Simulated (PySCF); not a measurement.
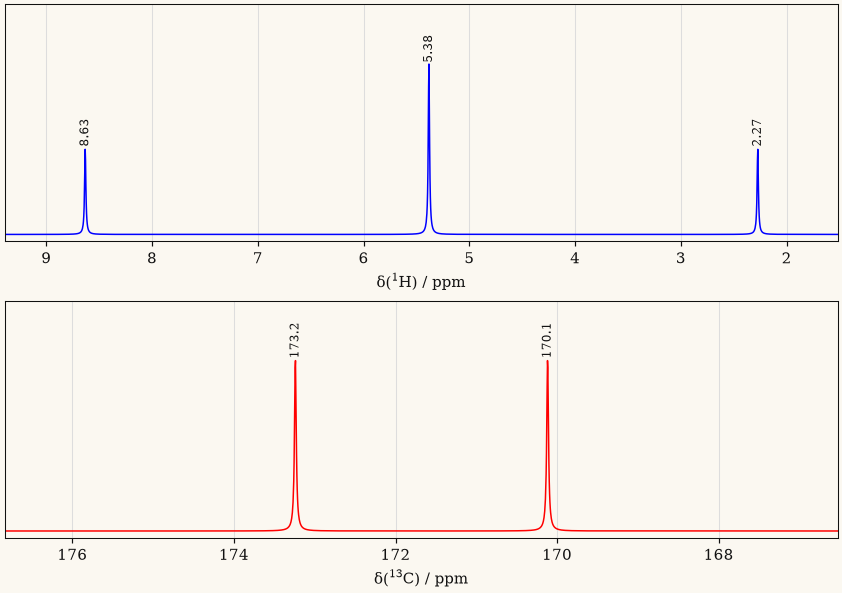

GIAO shifts, mPW1PW91/pcSseg-1, PySCF, at a PBE0-D3(BJ)/def2-SVP geometry (no frequency check), against TMS for ¹H and TMS for ¹³C computed at the same level. Gas phase, fully decoupled, line heights follow the number of nuclei, widths are arbitrary (no quadrupolar broadening); values of one conformer, averaged over methyl-type rotors and exact or near symmetry; other conformers aren't averaged in. Protons on N, O or S are those of the isolated molecule, without hydrogen bonds to neighbours or exchange.

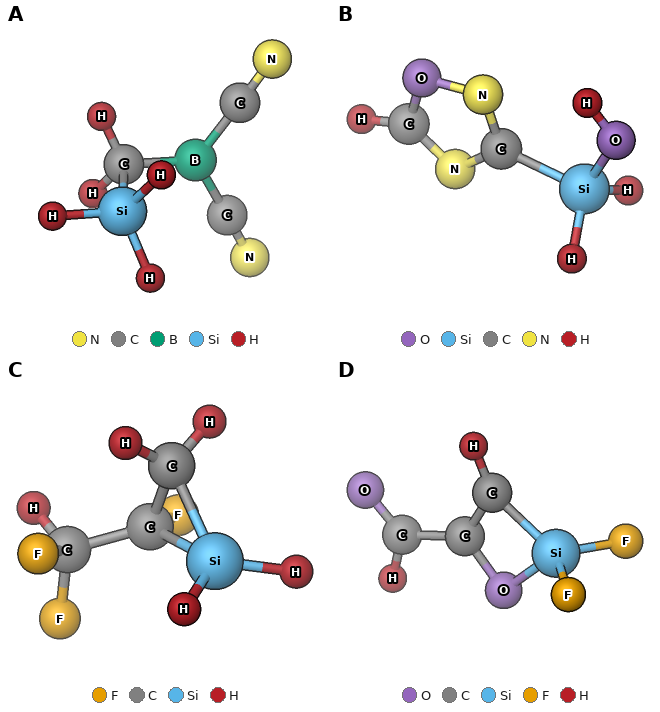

Which molecule was computed? Choose among the lettered structures.

Answer. Structure B, C₂H₄N₂O₂Si, SMILES O[SiH2]c1ncon1. Its ¹H signals: 8.63 (1 H), 5.38 (2 H), 2.27 (1 H) ppm. Its ¹³C signals: 173.2 (1 C), 170.1 (1 C) ppm.

Run times: 4 timed runs behind this (mPW1PW91/pcSseg-1 NMR shielding; inputs of 10 to 12 atoms) needed 9.8 to 19 s of wall time each, on one thread of various AMD EPYC and Intel Xeon processors. The hosts were shared with other jobs, which can slow a run.
